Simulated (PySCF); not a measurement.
## NMR shielding calculation of C$_{4}$H$_{6}$O$_{2}$S

- system: C$_{4}$H$_{6}$O$_{2}$S (2,3-dihydrothiophene 1,1-dioxide)
- method: GIAO PBE0/pcSseg-1 NMR shielding, non-relativistic, gas phase (PySCF 2.14.0)

The geometry comes from this level: GFN2-xTB, MD frame at 1599 fs, 600 K. Figures and captions count atoms from 1; the log counts them from 0 in places.

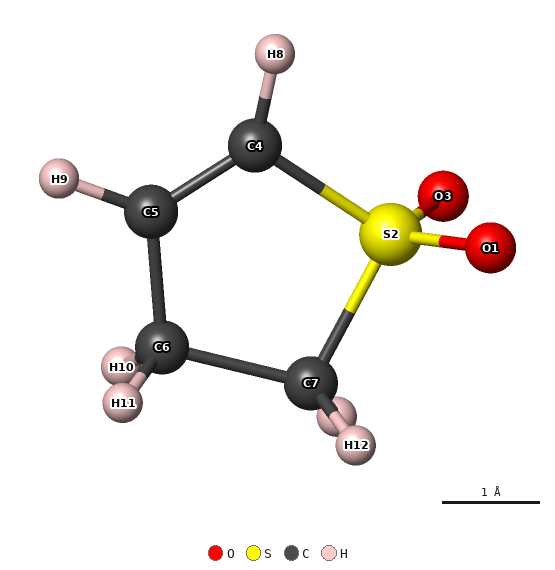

Fig. 1: The structure (ball-and-stick view, seen at a tilt; atoms are numbered from 1 in the order of the input).

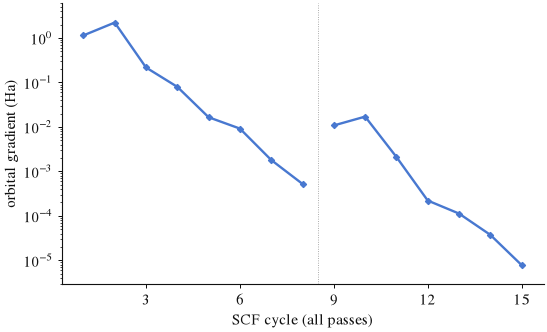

Fig. 2: Convergence of the self-consistent field: orbital gradient against the SCF cycle. The dotted line marks the change from a coarse to the final integration grid. The first 8 cycles use a coarse grid, the final grid takes over at cycle 9, and the field converges after 15 cycles in all.

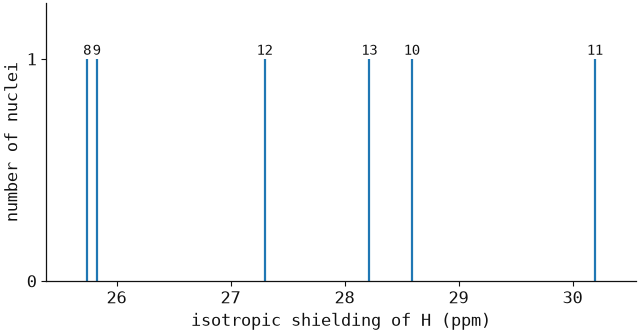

Fig. 3: Isotropic shieldings of the hydrogen nuclei in this fixed geometry, labelled by atom number; shielding grows to the right, so chemical shift grows to the left. The least shielded is H8 (25.7 ppm), the most shielded H11 (30.2 ppm).

The input that produced these results follows, with the program's output.

**The input**
```
{"job": {"kind": "nmr", "xc": "PBE0", "basis": "pcSseg-1", "pop": false}, "charge": 0, "multiplicity": 1}
O      1.152744     0.405070    -1.946693
S      0.209745    -0.554094    -1.537281
O      0.743758    -1.304866    -0.459747
C     -0.528504    -1.470231    -2.891629
C     -1.811290    -1.381034    -2.853095
C     -2.422810    -0.478177    -1.835802
C     -1.266516     0.255818    -0.997391
H      0.140000    -1.946106    -3.539860
H     -2.461606    -1.864316    -3.518767
H     -2.993803    -0.975007    -1.053572
H     -2.973939     0.211557    -2.377055
H     -1.074828     1.344306    -1.281315
H     -1.298761     0.111029     0.088725
```

The first line tells a small driver script what to run in PySCF; the rest is the geometry in Å.

Run as:
```bash
OMP_NUM_THREADS=1 python <driver script> task.json out
```

**What the program printed**
```
coarse grid: 11864 points
cycle   1  E = -703.7110903379  dE =  2.021e+00  |g| = 1.146e+00  |ddm| = 3.572e+00
cycle   2  E = -703.0129371337  dE =  6.982e-01  |g| = 2.229e+00  |ddm| = 2.922e+00
cycle   3  E = -703.9404837841  dE = -9.275e-01  |g| = 2.174e-01  |ddm| = 2.178e+00
cycle   4  E = -703.9513374973  dE = -1.085e-02  |g| = 7.980e-02  |ddm| = 2.877e-01
cycle   5  E = -703.9528532137  dE = -1.516e-03  |g| = 1.652e-02  |ddm| = 7.253e-02
cycle   6  E = -703.9528939026  dE = -4.069e-05  |g| = 9.183e-03  |ddm| = 2.007e-02
cycle   7  E = -703.9529099010  dE = -1.600e-05  |g| = 1.805e-03  |ddm| = 7.989e-03
cycle   8  E = -703.9529105282  dE = -6.272e-07  |g| = 5.228e-04  |ddm| = 2.172e-03
final grid: 111232 points
cycle   9  E = -704.0192458570  dE = -2.139e-05  |g| = 1.081e-02  |ddm| = 2.615e-02
cycle  10  E = -704.0192097299  dE =  3.613e-05  |g| = 1.708e-02  |ddm| = 2.339e-02
cycle  11  E = -704.0192698528  dE = -6.012e-05  |g| = 2.111e-03  |ddm| = 1.544e-02
cycle  12  E = -704.0192706412  dE = -7.884e-07  |g| = 2.210e-04  |ddm| = 1.652e-03
cycle  13  E = -704.0192706513  dE = -1.006e-08  |g| = 1.126e-04  |ddm| = 3.408e-04
cycle  14  E = -704.0192706538  dE = -2.540e-09  |g| = 3.737e-05  |ddm| = 1.136e-04
cycle  15  E = -704.0192706541  dE = -2.713e-10  |g| = 7.805e-06  |ddm| = 3.297e-05
converged SCF energy = -704.0192706541

GIAO shielding tensors (ppm)
atom      isotropic    diamagn.    paramagn.     s11        s22        s33       span
  0 O       96.883     400.734    -303.851     39.552     84.707    166.391    126.839
  1 S      170.558    1055.180    -884.622     87.592    197.348    226.736    139.143
  2 O       82.189     404.570    -322.381     15.549     76.560    154.456    138.907
  3 C       46.328     264.729    -218.401    -46.411     63.393    122.001    168.412
  4 C       51.413     255.930    -204.517    -62.828     52.626    164.440    227.267
  5 C      158.497     248.650     -90.153    137.986    160.757    176.747     38.761
  6 C      130.781     256.826    -126.045     97.907    126.058    168.379     70.472
  7 H       25.742      30.779      -5.037     24.676     25.757     26.793      2.117
  8 H       25.826      28.027      -2.201     24.488     25.856     27.133      2.645
  9 H       28.590      28.784      -0.195     23.363     27.243     35.164     11.801
 10 H       30.196      29.888       0.309     25.487     28.276     36.825     11.338
 11 H       27.299      31.084      -3.785     23.415     26.899     31.582      8.167
 12 H       28.217      33.673      -5.456     25.230     27.576     31.845      6.615
```

**Results in brief**

- outcome: converged
- total energy: −704.019271 hartree
- HOMO: −7.85 eV
- LUMO: −0.93 eV
- dipole moment: 5.78 D
- isotropic shielding, O: 82.2 to 96.9 ppm
- isotropic shielding, S: 170.6 ppm
- isotropic shielding, C: 46.3 to 158.5 ppm
- isotropic shielding, H: 25.7 to 30.2 ppm
- hardware: 1 CPU thread, shared host
- wall time: 15 s
- peak memory: 0.76 GiB

Hardware used: one thread of Arm Neoverse V1. The machine was shared with other jobs.
